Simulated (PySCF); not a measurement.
C5H8FO2 (charge −1): NMR shielding calculation

- system: C5H8FO2, charge −1
- method: GIAO PBE0/pcSseg-1 NMR shielding, non-relativistic, gas phase (PySCF 2.14.0)

The geometry comes from this level: GFN2-xTB. It belongs to a series of runs on one base structure; here: PBE0/pcSseg-1; aux def2-qzvpp-jkfit. Figures and captions count atoms from 1; the log counts them from 0 in places.

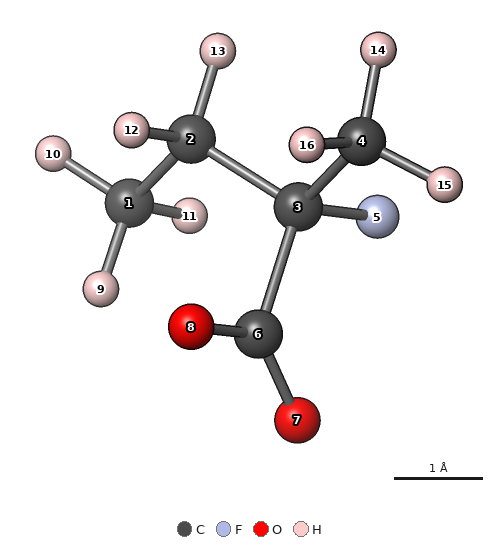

Figure 1. The structure as given in the input (ball-and-stick view, seen at a tilt; atoms are numbered from 1 in the order of the input).

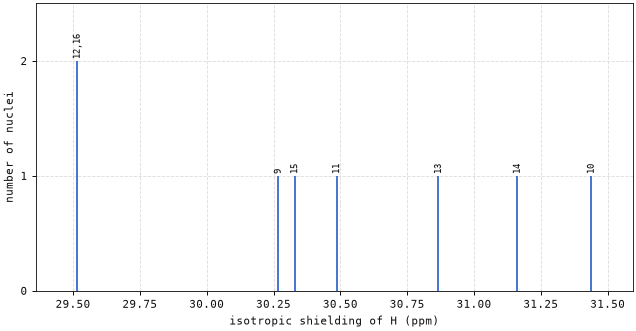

Figure 2. Isotropic shieldings of the hydrogen nuclei in this fixed geometry, labelled by atom number; shielding grows to the right, so chemical shift grows to the left. The least shielded is H12 (29.5 ppm), the most shielded H10 (31.4 ppm).

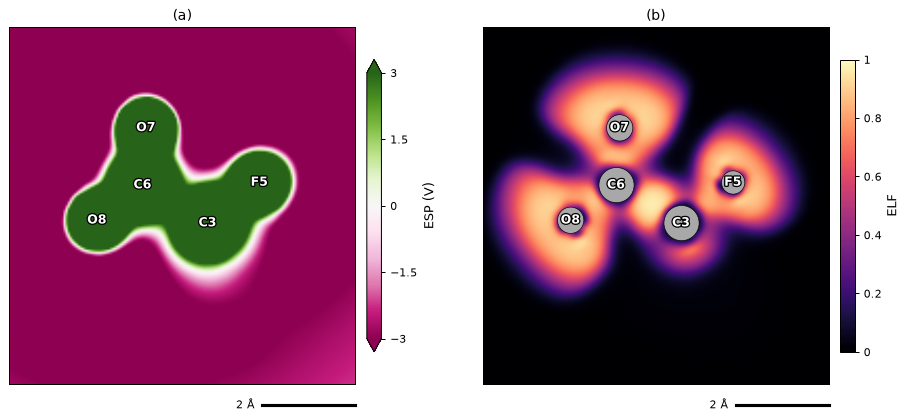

Figure 3. (a) molecular electrostatic potential; (b) ELF on the plane of atoms C3, C6 and O7. Grey discs, where drawn, cover atomic cores. Atoms in the plane: C, F and O. C–O (1.23 Å): the ELF peaks at about 0.85 between the atoms (a multiple bond by its length, whose ELF region spreads away from the axis). C–F (1.41 Å): the ELF peaks at about 0.85 between the atoms, which marks a shared but strongly polarised pair. C–C (1.61 Å): the ELF peaks at about 0.95 between the atoms, which marks localised, shared-pair bonding.

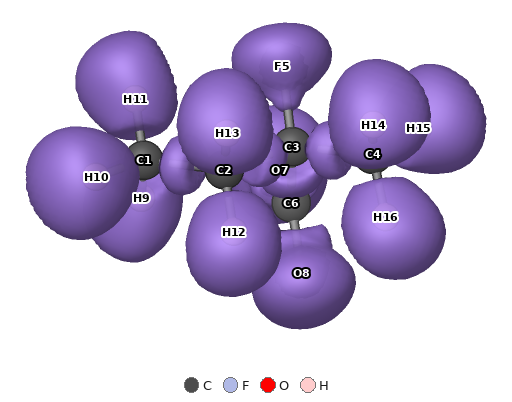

Figure 4. Isosurface of the electron localisation function at 0.75 (purple), seen from the side. Core shells and regions of very low density are left out. Profiles from the grid: C–O (1.23 Å): the ELF peaks at about 0.85 between the atoms (a double or triple bond).

These pictures come from the run below.

**The input**
```
{"job": {"kind": "nmr", "xc": "PBE0", "basis": "pcSseg-1", "pop": false, "scf": {"aux": "def2-qzvpp-jkfit"}}, "charge": -1, "multiplicity": 1}
C      1.921749     0.078969     0.554646
C      0.654311    -0.713524     0.257349
C     -0.388501     0.137987    -0.464951
C     -1.641307    -0.664844    -0.789546
F      0.171069     0.550460    -1.689011
C     -0.794788     1.399467     0.454226
O     -0.545501     2.517428     0.012539
O     -1.320976     1.051888     1.519007
H      1.675986     0.932242     1.181474
H      2.657861    -0.541419     1.068116
H      2.356151     0.451914    -0.370626
H      0.198986    -1.047116     1.191412
H      0.899100    -1.595364    -0.349829
H     -1.398065    -1.610622    -1.281000
H     -2.283838    -0.079728    -1.445285
H     -2.169836    -0.858794     0.140069
```

The first line tells a small driver script what to run in PySCF; the rest is the geometry in Å.

Command:
```bash
OMP_NUM_THREADS=1 python <driver script> task.json out
```

**What the program printed**
```
final grid: 133040 points
cycle   1  E = -444.9154283393  dE =  9.934e-01  |g| = 1.184e+00  |ddm| = 3.434e+00
cycle   2  E = -444.5258935857  dE =  3.895e-01  |g| = 1.909e+00  |ddm| = 3.186e+00
cycle   3  E = -445.1712776848  dE = -6.454e-01  |g| = 1.879e-01  |ddm| = 2.309e+00
cycle   4  E = -445.1786286165  dE = -7.351e-03  |g| = 7.496e-02  |ddm| = 2.346e-01
cycle   5  E = -445.1794429730  dE = -8.144e-04  |g| = 4.452e-02  |ddm| = 8.060e-02
cycle   6  E = -445.1798003347  dE = -3.574e-04  |g| = 6.523e-03  |ddm| = 3.672e-02
cycle   7  E = -445.1798081853  dE = -7.851e-06  |g| = 1.594e-03  |ddm| = 6.407e-03
cycle   8  E = -445.1798087703  dE = -5.850e-07  |g| = 4.074e-04  |ddm| = 2.111e-03
cycle   9  E = -445.1798088051  dE = -3.479e-08  |g| = 1.251e-04  |ddm| = 4.388e-04
cycle  10  E = -445.1798088078  dE = -2.686e-09  |g| = 4.483e-05  |ddm| = 1.441e-04
cycle  11  E = -445.1798088081  dE = -3.017e-10  |g| = 9.621e-06  |ddm| = 4.213e-05
converged SCF energy = -445.1798088081

GIAO shielding tensors (ppm)
atom      isotropic    diamagn.    paramagn.     s11        s22        s33       span
  0 C      174.530     246.761     -72.231    163.123    174.393    186.074     22.951
  1 C      148.444     249.245    -100.801    132.543    143.397    169.392     36.849
  2 C       85.313     245.972    -160.659     56.595     60.061    139.282     82.688
  3 C      156.879     248.703     -91.824    138.462    145.753    186.422     47.960
  4 F      372.742     478.195    -105.453    350.491    375.695    392.039     41.548
  5 C       16.020     246.221    -230.202    -73.441     57.510     63.991    137.432
  6 O       -9.776     404.449    -414.225   -239.448    -71.420    281.539    520.987
  7 O       32.235     408.528    -376.293   -151.678     -3.336    251.718    403.396
  8 H       30.268      30.364      -0.097     25.315     30.225     35.264      9.949
  9 H       31.439      29.525       1.914     26.785     28.758     38.774     11.988
 10 H       30.486      30.768      -0.282     25.788     29.906     35.765      9.977
 11 H       29.505      32.587      -3.082     26.081     28.716     33.720      7.640
 12 H       30.867      32.667      -1.800     26.680     31.091     34.831      8.151
 13 H       31.162      31.271      -0.109     27.924     29.690     35.873      7.949
 14 H       30.329      30.371      -0.041     26.760     28.476     35.751      8.992
 15 H       29.527      30.912      -1.386     25.210     29.215     34.155      8.944
```

**Key numbers**

```csv
quantity,value
outcome,converged
total energy,−445.179809 hartree
HOMO,−1.35 eV
LUMO,5.33 eV
"isotropic shielding, C",16.0 to 174.5 ppm
"isotropic shielding, F",372.7 ppm
"isotropic shielding, O",−9.8 to 32.2 ppm
"isotropic shielding, H",29.5 to 31.4 ppm
hardware,"1 CPU thread, shared host"
wall time,22 s
peak memory,0.73 GiB
```

Settings chosen away from the usual ones: PBE0/pcSseg-1; aux def2-qzvpp-jkfit.

Hardware: one thread of AMD EPYC 7R13. The machine was shared with other jobs.
